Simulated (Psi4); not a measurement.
# Single-point calculation of SnCl4

The run: single-point calculation of SnCl4, multiplicity 3, SMILES [Cl][Sn]([Cl])([Cl])[Cl]. Method and program: revPBE/def2-SVP, UKS (Psi4 1.11).

The run did not end well. The geometry is that of the parent species in another charge or spin state. The geometry comes from this level: PBE0-D4/def2-TZVP.

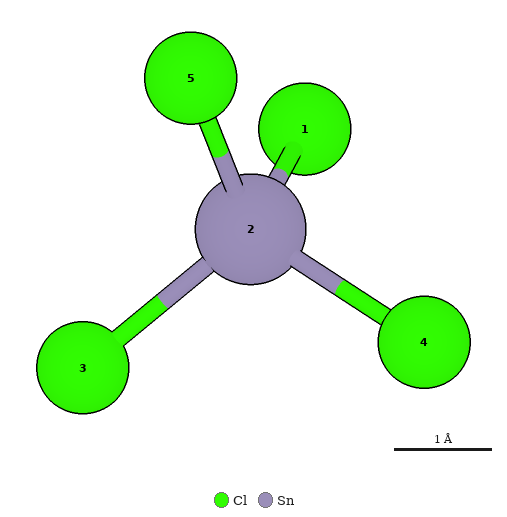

Fig. 1: The structure as given in the input (ball-and-stick view, seen at a tilt; atoms are numbered from 1 in the order of the input). Sticks mark near contacts. Bond lengths as drawn: Cl–Sn 2.29 Å.

### Input (cl4sn.dat)
```
memory 2.2 GB

molecule m {
  0 3
  Cl
  Sn 1 r2
  Cl 2 r3 1 a3
  Cl 2 r4 3 a4 1 d4
  Cl 2 r5 4 a5 3 d5

  r2 = 2.287484
  r3 = 2.287458
  a3 = 109.47044
  r4 = 2.287395
  a4 = 109.47141
  d4 = -119.99967
  r5 = 2.287446
  a5 = 109.47266
  d5 = 120.00058
  symmetry c1
}

set globals {
  basis def2-SVP
  reference uks
  puream true
  e_convergence 1e-09
  d_convergence 1e-06
  scf_type pk
  dft_radial_points 99
  dft_spherical_points 590
  maxiter 100
  soscf true
  soscf_start_convergence 0.001
}

result, w = energy('revpbe', return_wfn=True)
```

Hardware: 1 thread of Intel Xeon (Granite Rapids), 64 GiB of memory available, shared host.

Launched with:
```bash
psi4 -n 1 cl4sn.dat cl4sn.out
```

### Output
```
Psi4 1.11 release

   => Loading Basis Set <=

    Name: DEF2-SVP
    Role: ORBITAL
    Keyword: BASIS

    !!!  WARNING: ECP capability is in beta. Please check occupations closely.  !!!

         ---------------------------------------------------------
                                   SCF
                              UKS Reference
                        1 Threads,   2098 MiB Core
         ---------------------------------------------------------

  ==> Geometry <==

    Molecular point group: c1
    Full point group: C1

    Geometry (in Angstrom), charge = 0, multiplicity = 3:

       Center              X                  Y                   Z               Mass
    ------------   -----------------  -----------------  -----------------  -----------------
         CL           0.000008986847     0.000012075405    -2.287470609104    34.968852682000
         SN           0.000008986847     0.000012075405     0.000013390896   119.902201630000
         CL           0.000008986847    -2.156634397633     0.762470007431    34.968852682000
         CL           1.867663211652     1.078292745340     0.762479376652    34.968852682000
         CL          -1.867711999702     1.078288172395     0.762475309933    34.968852682000

  Running in c1 symmetry.

  Rotational constants: A =      0.03455  B =      0.03455  C =      0.03455 [cm^-1]
  Rotational constants: A =   1035.78283  B =   1035.77687  C =   1035.76567 [MHz]
  Nuclear repulsion =  591.733352028766149

  Charge       = 0
  Multiplicity = 3
  Electrons    = 90
  Nalpha       = 46
  Nbeta        = 44

  ==> Algorithm <==

  SCF Algorithm Type is PK.
  DIIS enabled.
  MOM disabled.
  Fractional occupation disabled.
  Guess Type is SAD.
  Energy threshold   = 1.00e-09
  Density threshold  = 1.00e-06
  Integral threshold = 1.00e-12

  ==> Primary Basis <==

  Basis Set: DEF2-SVP
    Blend: DEF2-SVP
    Number of shells: 42
    Number of basis functions: 98
    Number of Cartesian functions: 104
    Spherical Harmonics?: true
    Max angular momentum: 2

  Core potential: DEF2-SVP
    Number of shells: 4
    Number of ECP primitives: 18
    Number of ECP core electrons: 28
    Max angular momentum: 3

  ==> DFT Potential <==

   => LibXC <=

    Version 7.1.2

   => Composite Functional: REVPBE <=

    revPBE GGA Exchange-Correlation Functional

    Deriv               =              1
    GGA                 =           TRUE
    Meta                =          FALSE

    Exchange Hybrid     =          FALSE
    MP2 Hybrid          =          FALSE

   => Exchange Functionals <=

    1.0000   XC_GGA_X_PBE_R

   => Correlation Functionals <=

    1.0000     XC_GGA_C_PBE

   => LibXC Density Thresholds  <==

    XC_GGA_C_PBE:  1.00E-12
    XC_GGA_X_PBE_R:  1.00E-15

   => Molecular Quadrature <=

    Radial Scheme          =       TREUTLER
    Pruning Scheme         =           NONE
    Nuclear Scheme         =       TREUTLER

    Blocking Scheme        =         OCTREE
    BS radius alpha        =              1
    Pruning alpha          =              1
    Radial Points          =             99
    Spherical Points       =            590
    Total Points           =         271186
    Total Blocks           =           2131
    Max Points             =            256
    Max Functions          =             86
    Weights Tolerance      =       1.00E-15

  ==> Integral Setup <==

  Using in-core PK algorithm.
   Calculation information:
      Number of atoms:                   5
      Number of AO shells:              42
      Number of primitives:             95
      Number of atomic orbitals:       104
      Number of basis functions:        98

      Integral cutoff                 1.00e-12
      Number of threads:                 1

  Performing in-core PK
  Using 23537052 doubles for integral storage.
  We computed 288994 shell quartets total.
  Whereas there are 408156 unique shell quartets.

  ==> DiskJK: Disk-Based J/K Matrices <==

    J tasked:                  Yes
    K tasked:                   No
    wK tasked:                  No
    Memory [MiB]:             1098
    Schwarz Cutoff:          1E-12

  Cached 100.0% of DFT collocation blocks in 0.464 [GiB].

  Minimum eigenvalue in the overlap matrix is 2.4392505866E-02.
  Reciprocal condition number of the overlap matrix is 7.0905003818E-03.
    Using symmetric orthogonalization.

  ==> Pre-Iterations <==

  SCF Guess: Superposition of Atomic Densities via on-the-fly atomic UHF (no occupation information).

   -------------------------
    Irrep   Nso     Nmo
   -------------------------
     A         98      98
   -------------------------
    Total      98      98
   -------------------------

  ==> Iterations <==

                        Total Energy        Delta E     RMS |[F,P]|

   @UKS iter SAD: -2053.40222224103672   -2.05340e+03   0.00000e+00
   @UKS iter   1: -2054.09431050185685   -6.92088e-01   5.06998e-03 ADIIS/DIIS
   @UKS iter   2: -2053.77889321007615    3.15417e-01   7.74472e-03 ADIIS/DIIS
   @UKS iter   3: -2054.12487001296222   -3.45977e-01   3.75184e-03 ADIIS/DIIS
   @UKS iter   4: -2054.18216773449103   -5.72977e-02   2.16447e-03 ADIIS/DIIS
   @UKS iter   5: -2054.19907756899920   -1.69098e-02   1.74432e-03 ADIIS/DIIS
   @UKS iter   6: -2054.17163863468113    2.74389e-02   2.36938e-03 ADIIS/DIIS
   @UKS iter   7: -2054.20190084088517   -3.02622e-02   1.60709e-03 ADIIS/DIIS
   @UKS iter   8: -2054.20879752122119   -6.89668e-03   1.40768e-03 ADIIS/DIIS
   @UKS iter   9: -2054.21321010887914   -4.41259e-03   1.20546e-03 ADIIS/DIIS
[... 81 lines of further cycles ...]
   @UKS iter  91: -2054.21736808157084   -1.06368e-03   1.07743e-03 ADIIS/DIIS
   @UKS iter  92: -2054.21719018739668    1.77894e-04   1.04804e-03 ADIIS/DIIS
   @UKS iter  93: -2054.21800257713130   -8.12390e-04   1.03185e-03 ADIIS/DIIS
   @UKS iter  94: -2054.21619234023774    1.81024e-03   1.07025e-03 ADIIS/DIIS
   @UKS iter  95: -2054.21647404617897   -2.81706e-04   1.05899e-03 ADIIS/DIIS
   @UKS iter  96: -2054.21840052929383   -1.92648e-03   1.00922e-03 ADIIS/DIIS
   @UKS iter  97: -2054.21392066046883    4.47987e-03   1.17786e-03 ADIIS/DIIS
   @UKS iter  98: -2054.21624536890022   -2.32471e-03   1.05415e-03 ADIIS/DIIS
   @UKS iter  99: -2054.21929121428093   -3.04585e-03   9.66405e-04 ADIIS/DIIS
   @UKS iter 100: -2054.21677706398623    2.51415e-03   1.03995e-03 SOKS, nmicro=5

PsiException: Could not converge SCF iterations in 100 iterations.

  Failed to converge.

psi4.driver.p4util.exceptions.SCFConvergenceError: Could not converge SCF iterations in 100 iterations.

Printing out the relevant lines from the Psithon --> Python processed input file:
    core.set_global_option("DFT_RADIAL_POINTS", 99)
    core.set_global_option("DFT_SPHERICAL_POINTS", 590)
    core.set_global_option("MAXITER", 100)
    core.set_global_option("SOSCF", "true")
    core.set_global_option("SOSCF_START_CONVERGENCE", 0.001)
--> result, w = energy('revpbe', return_wfn=True)

!-------------------------------------------------------!
!                                                       !
!  Could not converge SCF iterations in 100 iterations. !
!                                                       !
!-------------------------------------------------------!

    Psi4 run time: 0:02:34.69
```

### Outcome

```tsv
quantity	value
outcome	not converged
wall time	2.6 min
peak memory	0.87 GiB
```

### What went wrong

The run did not converge: “Could not converge SCF iterations in 100 iterations.” Its last values are not results.
